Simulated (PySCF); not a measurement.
# C4H2F3O2P: what the fields show

The calculation's input:

```
{"job": {"kind": "uv", "xc": "PBE0", "basis": "def2-SVPD", "nstates": 8, "ntriplets": 3}, "charge": 0, "multiplicity": 1}
C      2.989584     0.380398     0.301410
C      1.803121     0.529488     0.205388
P      0.053750     0.765991     0.147860
O     -0.544730     1.679096     1.116259
O     -0.246369     1.159403    -1.367207
C     -0.560955    -0.964586     0.279764
F      0.252127    -1.911546     0.753836
C     -1.828182    -1.207417    -0.014556
F     -2.598666    -0.233192    -0.477971
F     -2.491479    -2.344346     0.054273
H      4.030906     0.245723     0.365958
H     -0.857909     1.900301    -1.391041
```

Command:

```sh
OMP_NUM_THREADS=1 python probes_run.py task.json out
```

Geometry: GFN2-xTB.

All numbers below come from PySCF, PBE0/def2-SVPD, SCF density, gas phase.

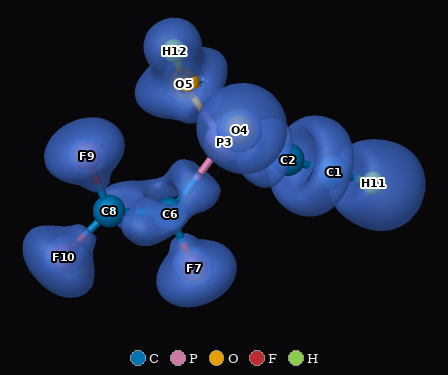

Figure 1. Isosurface of the electron localisation function at 0.75 (blue), seen at a tilt. Only the valence region is drawn (cores and ρ < 0.01 e/Å³ removed).

### What do the ELF domains correspond to?

At this value the surface marks out two regions between bonded C–C atoms (shared pairs), one region between bonded C–P atoms (shared pairs), one region around a hydrogen nucleus, three regions on F in which the atom's valence shell and bonds are merged, one region wrapped around O (its lone pairs, merged into a ring or cap) and one joined region spread over several atoms (H, O), in which their bonds and any lone pairs are merged. Along the contacts the grid gives the following. C–C (1.20 Å): the ELF peaks at about 0.85 between the atoms (a multiple bond). C–F (1.32 Å): the ELF peaks at about 0.85 between the atoms: a polar covalent bond.

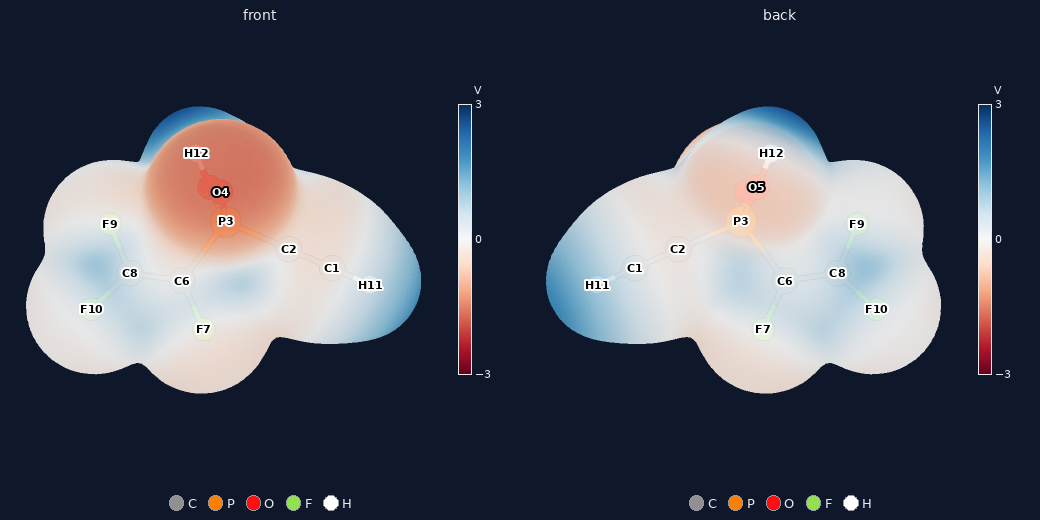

Figure 2. The molecular electrostatic potential painted on the density surface at 0.001 e/bohr³, seen from the front and from behind; red is negative and blue positive.

### Which sites attract a positive test charge, and which a negative one?

A positive charge is drawn to the negative regions and a negative charge to the positive ones. The most negative region (about −1.6 V) lies over O4, the most positive (about +2.4 V) over H12. O4 is a likely acceptor of a hydrogen bond.

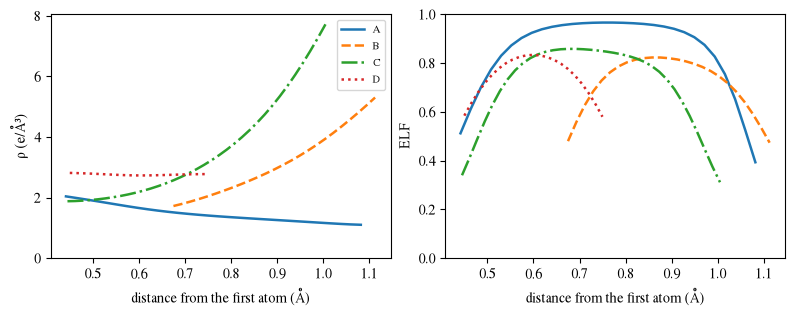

Figure 3. Electron density and ELF along straight lines between neighbouring atoms. The curves leave out the atomic cores.

### Which curve belongs to which contact (C–C, C–F, C–P and P–O)? The first atom named is at distance zero.

Curve A: C–P (1.77 Å): ρ is about 1.3 e/Å³ halfway; the ELF peaks at about 0.95 between the atoms; a shared electron pair. Curve B: P–O (1.46 Å): the density is about 1.9 e/Å³ at the midpoint; the ELF peaks at about 0.80 between the atoms: a polar covalent bond. Curve C: C–F (1.32 Å): ρ at the midpoint is about 2.5 e/Å³; the ELF peaks at about 0.85 between the atoms, as expected for a polar covalent bond. Curve D: C–C (1.20 Å): the density is about 2.7 e/Å³ at the midpoint; the ELF peaks at about 0.85 between the atoms; a multiple bond.

The TDDFT PBE0/def2-SVPD run behind this (12 atoms in its input) took 59 s of wall time on one thread of Arm Neoverse V1, with a peak memory of 0.92 GiB. The host was shared with other jobs, which can slow a run.
